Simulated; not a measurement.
# Cl···CH5Si···F (charge −1): what the fields show

```json
{"atom": "Cl", "x (Å)": "-2.2695", "y (Å)": "-1.2052", "z (Å)": "0.6895"}
{"atom": "C", "x (Å)": "-0.2118", "y (Å)": "-0.0807", "z (Å)": "0.8452"}
{"atom": "Si", "x (Å)": "0.3305", "y (Å)": "0.1426", "z (Å)": "-0.9094"}
{"atom": "F", "x (Å)": "1.3939", "y (Å)": "0.7961", "z (Å)": "0.9511"}
{"atom": "H", "x (Å)": "-0.7488", "y (Å)": "0.6883", "z (Å)": "1.3742"}
{"atom": "H", "x (Å)": "0.1220", "y (Å)": "-0.9143", "z (Å)": "1.4395"}
{"atom": "H", "x (Å)": "0.4286", "y (Å)": "1.5800", "z (Å)": "-1.2912"}
{"atom": "H", "x (Å)": "1.6015", "y (Å)": "-0.5784", "z (Å)": "-1.2033"}
{"atom": "H", "x (Å)": "-0.6462", "y (Å)": "-0.4284", "z (Å)": "-1.8957"}
```

A transition-state structure; geometry: PBE0-D4/def2-TZVPD.

Theory: RKS PBE0-D4/def2-TZVPPD.

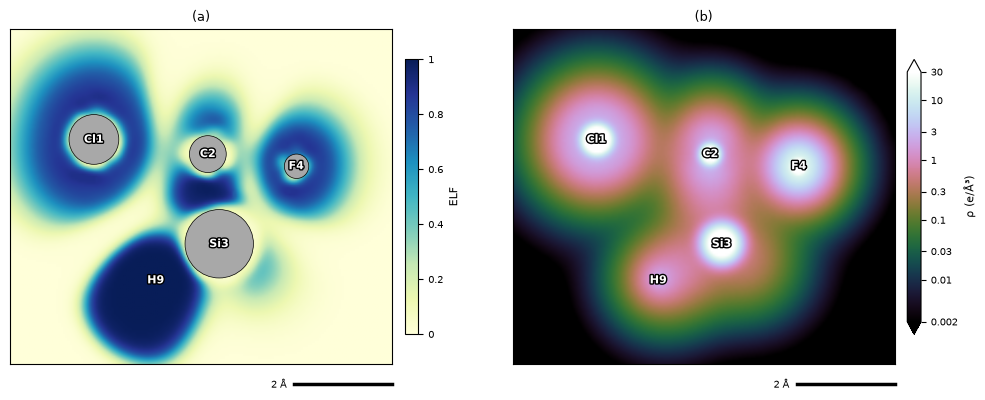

Figure 1. (a) electron localisation function; (b) total electron density on the plane of atoms C2, Si3 and H9. Grey discs cover the atomic cores in the ELF map.

Q: Describe what can be read from this map.

A: Atoms in the plane: Cl, C, Si, F and H. C2···Cl1 (2.35 Å): the density falls to about 0.35 e/Å³ on the way; the ELF peaks at about 0.85 in the valence shell of Cl, 0.8 Å from its nucleus, and is about 0.55 at the midpoint. C–Si (1.85 Å): the density is about 1 e/Å³ at the midpoint; the ELF peaks at about 1 between the atoms; localised, covalent bonding. Si–H (1.50 Å): ρ at the midpoint is about 0.78 e/Å³; the ELF climbs to about 1 towards the hydrogen, as it does in any bond to H.

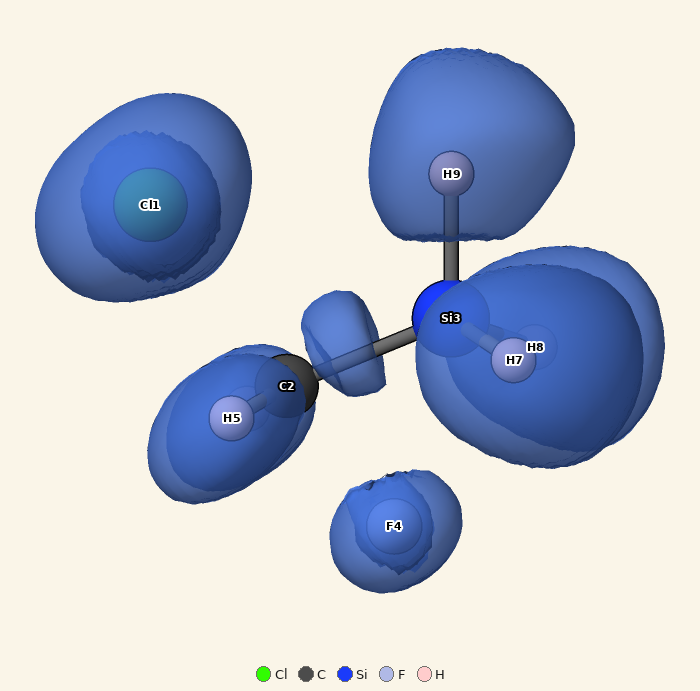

Figure 2. Isosurface of the electron localisation function at 0.8 (blue), seen at a tilt. Only the valence region is drawn (cores and ρ < 0.01 e/Å³ removed).

Q: Identify the bonds, lone pairs and shells in this picture.

A: The surface consists of one region between bonded C–Si atoms (shared pairs), five regions around hydrogen nuclei, one region wrapped around Cl (its valence shell) and one region wrapped around F (its valence shell).

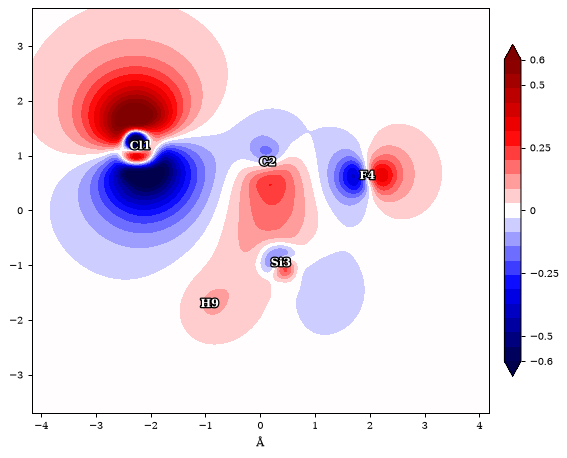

Figure 3. The HOMO on the plane of atoms C2, Si3 and H9 (values in Å⁻³ᐟ²; the overall sign is arbitrary).

Q: Where does this orbital lie, and at what energy?

A: It lies mainly on Cl1 (about 85 %); largely a lone pair of Cl1. Its energy is −2.78 eV.

Run time: the PBE0-D4/def2-TZVPPD run behind this (9 atoms in its input) needed 6 s of wall time on 4 threads of Intel Xeon at 2.5 GHz. Command: `dft run in.yaml --threads 4 --pin off --events-out ev --progress --plain --max-ram 9574MiB`. The host was shared, and the program was a development build.
